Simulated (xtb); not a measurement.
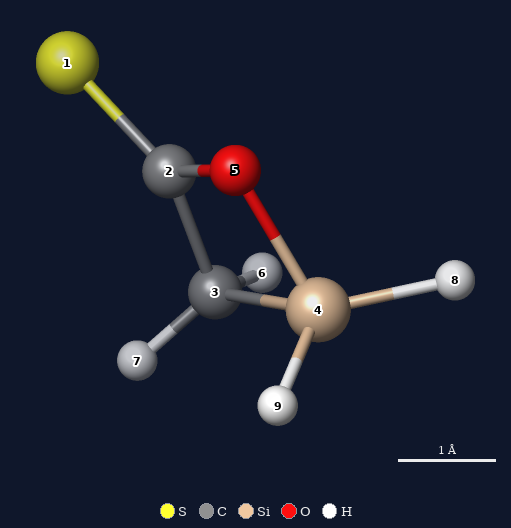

Fig. 1: The structure as given in the input (ball-and-stick view, seen at a tilt; atoms are numbered from 1 in the order of the input). Bond lengths as drawn: C–C 1.50 Å, C–H 1.09 Å, C–O 1.35 Å, C–S 1.61 Å, C–Si 1.92 Å, H–Si 1.45 Å and O–Si 1.70 Å.

Geometry relaxation, with input and output: C$_{2}$H$_{4}$OSSi (part 1 of 3)

- system: C$_{2}$H$_{4}$OSSi
- method: GFN2-xTB (xtb 6.7.1)

The geometry comes from this level: GFN2-xTB.

**Log**
```
* xtb version 6.7.1
   ID    Z sym.   atoms
    1   16 S      1
    2    6 C      2, 3
    3   14 Si     4
    4    8 O      5
    5    1 H      6-9

           -------------------------------------------------
          |                Calculation Setup                |
           -------------------------------------------------

          program call               : xtb start.xyz --chrg 0 --ohess vtight --gfn2 -P 1
          coordinate file            : start.xyz
          omp threads                :                     1

           -------------------------------------------------
          |                 G F N 2 - x T B                 |
           -------------------------------------------------

      * Hamiltonian:
        H0-scaling (s, p, d)           1.850000    2.230000    2.230000
        zeta-weighting                 0.500000
      * Dispersion:
        s8                             2.700000
        a1                             0.520000
        a2                             5.000000
        s9                             5.000000
      * Repulsion:
        kExp                           1.500000    1.000000
        rExp                           1.000000
      * Coulomb:
        alpha                          2.000000
        third order                    shell-resolved
        anisotropic                    true
        a3                             3.000000
        a5                             4.000000
        cn-shift                       1.200000
        cn-exp                         4.000000
        max-rad                        5.000000

          ...................................................
          :                      SETUP                      :
          :.................................................:
          :  # basis functions                  36          :
          :  # atomic orbitals                  34          :
          :  # shells                           16          :
          :  # electrons                        28          :
          :  max. iterations                   250          :
          :  Hamiltonian                  GFN2-xTB          :
          :  restarted?                      false          :
          :  GBSA solvation                  false          :
          :  PC potential                    false          :
          :  electronic temp.          300.0000000     K    :
          :  accuracy                    1.0000000          :
          :  -> integral cutoff          0.2500000E+02      :
          :  -> integral neglect         0.1000000E-07      :
          :  -> SCF convergence          0.1000000E-05 Eh   :
          :  -> wf. convergence          0.1000000E-03 e    :
          :  Broyden damping             0.4000000          :
          :  net charge                          0          :
          :  unpaired electrons                  0          :
          ...................................................

 iter      E             dE          RMSdq      gap      omega  full diag
   1    -15.3563874 -0.153564E+02  0.816E+00    3.30       0.0  T
   2    -15.4696445 -0.113257E+00  0.452E+00    1.98       1.0  T
   3    -15.4819144 -0.122700E-01  0.298E+00    2.66       1.0  T
   4    -15.4999543 -0.180399E-01  0.132E+00    2.07       1.0  T
   5    -15.5012221 -0.126777E-02  0.663E-01    2.15       1.0  T
   6    -15.5010563  0.165779E-03  0.341E-01    2.13       1.0  T
   7    -15.5014498 -0.393510E-03  0.951E-02    2.14       1.0  T
   8    -15.5014568 -0.695228E-05  0.200E-02    2.15       1.7  T
   9    -15.5014570 -0.210717E-06  0.879E-03    2.15       3.8  T
  10    -15.5014570 -0.212326E-07  0.450E-03    2.15       7.4  T
  11    -15.5014571 -0.663259E-07  0.172E-03    2.15      19.4  T
  12    -15.5014571 -0.877117E-09  0.270E-04    2.15     123.4  T
  13    -15.5014571  0.611067E-12  0.163E-04    2.15     205.1  T

   *** convergence criteria satisfied after 13 iterations ***

         #    Occupation            Energy/Eh            Energy/eV
      -------------------------------------------------------------
         1        2.0000           -0.8108528             -22.0644
       ...           ...                  ...                  ...
         8        2.0000           -0.5233546             -14.2412
         9        2.0000           -0.4957313             -13.4895
        10        2.0000           -0.4719258             -12.8418
        11        2.0000           -0.4555259             -12.3955
        12        2.0000           -0.4324986             -11.7689
        13        2.0000           -0.4101192             -11.1599
        14        2.0000           -0.3598859              -9.7930 (HOMO)
        15                         -0.2808824              -7.6432 (LUMO)
        16                         -0.2447644              -6.6604
        17                         -0.2146945              -5.8421
        18                         -0.1742205              -4.7408
        19                         -0.1449743              -3.9450
       ...                                ...                  ...
        34                          0.7644300              20.8012
      -------------------------------------------------------------
                  HL-Gap            0.0790035 Eh            2.1498 eV
             Fermi-level           -0.3203841 Eh           -8.7181 eV

 SCC (total)                   0 d,  0 h,  0 min,  0.010 sec
 SCC setup                      ...        0 min,  0.000 sec (  0.954%)
 Dispersion                     ...        0 min,  0.000 sec (  0.494%)
 classical contributions        ...        0 min,  0.000 sec (  0.164%)
 integral evaluation            ...        0 min,  0.001 sec ( 14.544%)
 iterations                     ...        0 min,  0.005 sec ( 55.455%)
 molecular gradient             ...        0 min,  0.003 sec ( 27.281%)
 printout                       ...        0 min,  0.000 sec (  0.954%)

         :::::::::::::::::::::::::::::::::::::::::::::::::::::
         ::                     SUMMARY                     ::
         :::::::::::::::::::::::::::::::::::::::::::::::::::::
         :: total energy             -15.369130137607 Eh    ::
         :: gradient norm              0.000645870285 Eh/a0 ::
         :: HOMO-LUMO gap              2.149794354713 eV    ::
         ::.................................................::
         :: SCC energy               -15.501453975746 Eh    ::
         :: -> isotropic ES            0.046624380924 Eh    ::
         :: -> anisotropic ES         -0.002179629354 Eh    ::
         :: -> anisotropic XC          0.001970455324 Eh    ::
         :: -> dispersion             -0.006122304403 Eh    ::
         :: repulsion energy           0.132323838139 Eh    ::
         :: add. restraining           0.000000000000 Eh    ::
         :: total charge               0.000000000000 e     ::
         :::::::::::::::::::::::::::::::::::::::::::::::::::::

      -----------------------------------------------------------
     |                   =====================                   |
     |                        A N C O P T                        |
     |                   =====================                   |
     |               Approximate Normal Coordinate               |
     |                Rational Function Optimizer                |
      -----------------------------------------------------------
      -----------------------------------------------------------
     |                   =====================                   |
     |                        A N C O P T                        |
     |                   =====================                   |
     |               Approximate Normal Coordinate               |
     |                Rational Function Optimizer                |
      -----------------------------------------------------------

          ...................................................
          :                      SETUP                      :
          :.................................................:
          :   optimization level         verytight          :
          :   max. optcycles                   200          :
          :   ANC micro-cycles                  20          :
          :   degrees of freedom                21          :
          :.................................................:
          :   RF solver                   davidson          :
          :   write xtbopt.log                true          :
          :   linear?                        false          :
          :   energy convergence         0.1000000E-06 Eh   :
          :   grad. convergence          0.2000000E-03 Eh/α :
          :   maxmium RF displ.          1.0000000          :
          :   Hlow (freq-cutoff)         0.1000000E-01      :
          :   Hmax (freq-cutoff)         5.0000000          :
          :   S6 in model hess.         20.0000000          :
          ...................................................

generating ANC from exact Hessian ...
Using Lindh-Hessian (1995)
 Shifting diagonal of input Hessian by    0.0000000000000000
 Lowest  eigenvalues of input Hessian
    0.000000    0.000000    0.000000    0.000000    0.000000    0.000000
    0.010301    0.014199    0.021068    0.036591    0.037149    0.056824
    0.058963    0.066975    0.112188    0.146275    0.179937    0.225297
 Highest eigenvalues
    0.689271    1.039150    1.088519    1.345289    1.498392    2.064653

........................................................................
.............................. CYCLE    1 ..............................
........................................................................

 iter      E             dE          RMSdq      gap      omega  full diag
   1    -15.5014571 -0.155015E+02  0.595E-05    2.15       0.0  T
   2    -15.5014571 -0.222578E-11  0.359E-05    2.15     929.6  T
   3    -15.5014571 -0.289901E-11  0.255E-05    2.15    1308.2  T
     SCC iter.                  ...        0 min,  0.002 sec
     gradient                   ...        0 min,  0.003 sec
 * total energy  :   -15.3691301 Eh     change       -0.5639933E-10 Eh
   gradient norm :     0.0006451 Eh/α   predicted     0.0000000E+00 (-100.00%)
   displ. norm   :     0.0103585 α      lambda       -0.1263239E-05
   maximum displ.:     0.0084385 α      in ANC's #1, #3, #2, ...

........................................................................
.............................. CYCLE    2 ..............................
........................................................................

 iter      E             dE          RMSdq      gap      omega  full diag
   1    -15.5014150 -0.155014E+02  0.262E-02    2.15       0.0  T
   2    -15.5014150 -0.449390E-07  0.174E-02    2.15       1.9  T
   3    -15.5014149  0.785522E-07  0.580E-03    2.15       5.7  T
   4    -15.5014150 -0.959250E-07  0.173E-03    2.15      19.3  T
   5    -15.5014150 -0.192323E-08  0.112E-03    2.15      29.9  T
   6    -15.5014150 -0.966706E-09  0.718E-04    2.15      46.4  T
   7    -15.5014150 -0.867338E-09  0.290E-04    2.15     115.1  T
     SCC iter.                  ...        0 min,  0.003 sec
     gradient                   ...        0 min,  0.003 sec
 * total energy  :   -15.3691305 Eh     change       -0.3418526E-06 Eh
   gradient norm :     0.0003830 Eh/α   predicted    -0.6308267E-06 (  84.53%)
   displ. norm   :     0.0035410 α      lambda       -0.5637504E-06
   maximum displ.:     0.0018820 α      in ANC's #1, #10, #4, ...

........................................................................
.............................. CYCLE    3 ..............................
........................................................................

 iter      E             dE          RMSdq      gap      omega  full diag
   1    -15.5014277 -0.155014E+02  0.878E-03    2.15       0.0  T
   2    -15.5014277 -0.327544E-08  0.578E-03    2.15       5.8  T
   3    -15.5014277  0.997553E-08  0.187E-03    2.15      17.9  T
   4    -15.5014277 -0.112941E-07  0.735E-04    2.15      45.4  T
   5    -15.5014277 -0.631816E-09  0.277E-04    2.15     120.5  T
     SCC iter.                  ...        0 min,  0.002 sec
     gradient                   ...        0 min,  0.003 sec
 * total energy  :   -15.3691309 Eh     change       -0.3713126E-06 Eh
   gradient norm :     0.0001581 Eh/α   predicted    -0.2813623E-06 ( -24.22%)
   displ. norm   :     0.0019728 α      lambda       -0.8164732E-07
   maximum displ.:     0.0014953 α      in ANC's #3, #7, #1, ...

........................................................................
.............................. CYCLE    4 ..............................
........................................................................
```

Time and hardware: the xtb run behind this (9 atoms in its input) took 0.49 s of wall time on one thread of Intel Xeon Platinum 8259CL (Skylake/Cascade Lake). The command was `xtb start.xyz --chrg 0 --ohess vtight --gfn2 -P 1 | tee xtb.out`. The host was shared with other jobs, which can slow a run.
